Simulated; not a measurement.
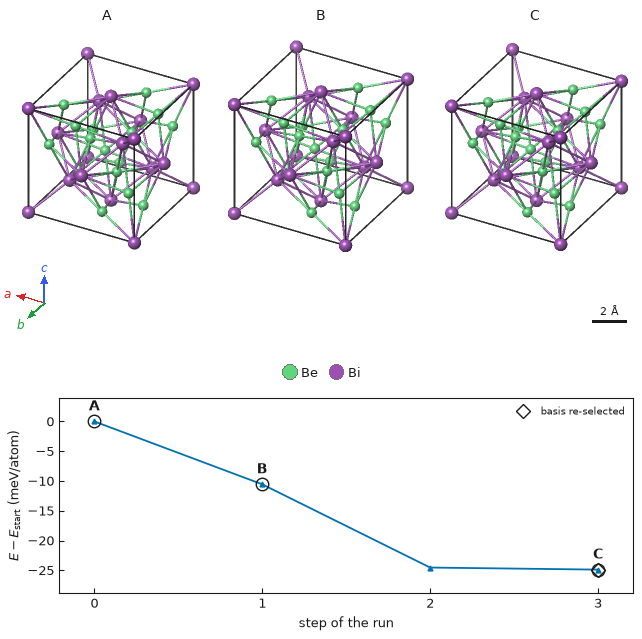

Frames of a relaxation of solid Be₂Bi (built on the cubic Laves (C15)_227 type) (coarse preliminary run), marked on the history of the run. A ball-and-stick model of the conventional cell (4 times the calculation's cell), seen from a free direction. Lengths and directions refer to the drawn axes.

Case: cubic Laves (C15) type (Fd-3m, No. 227).

These are results of DFT PBE, scalar-relativistic, plane waves, PAW, not measurements. Settings: plane-wave cutoff 420 eV; k-point mesh 4 × 4 × 4; occupations gaussian; smearing width 0.1 eV; no spin polarisation; cell and atoms relaxed; force threshold 0.04 eV/Å; at most 70 steps.

Q: What happens along the run?

A: No atom moves by more than 0.005 Å relative to the cell. The volume changes by +9.0 %, with a = b = c 7.183 → 7.392 Å (+2.9 %). Some distances before and after: Bi–Bi 3.110 → 3.201 Å, Be–Bi 2.978 → 3.065 Å. The space group stays Fd-3m (No. 227). The energy falls by 24.9 meV per atom in 2 accepted moves (3 points after the start). All forces vanish by symmetry, so only the cell relaxes. The pressure goes from 6.48 to −0.33 GPa. At 1 point the geometry stayed and the basis and grid were re-selected for the new cell (energy shift of 0.3 meV per atom at most each time). Cost: 6.6 s on 1 thread of Arm Neoverse V2, on a shared host, peak memory 0.34 GiB. From step 0 to 1: volume +15.3 %, energy −10.6 meV per atom. From step 1 to 3: volume −5.5 %, energy −14.3 meV per atom.

```csv
step,"E − E(0), meV/atom","pressure, GPa","volume, Å³/atom",note
0,0.00,6.48,15.443,
1,-10.56,-3.99,17.813,
2,-24.54,-0.33,16.829,
3,-24.89,-0.33,16.829,"same geometry, new basis"
```
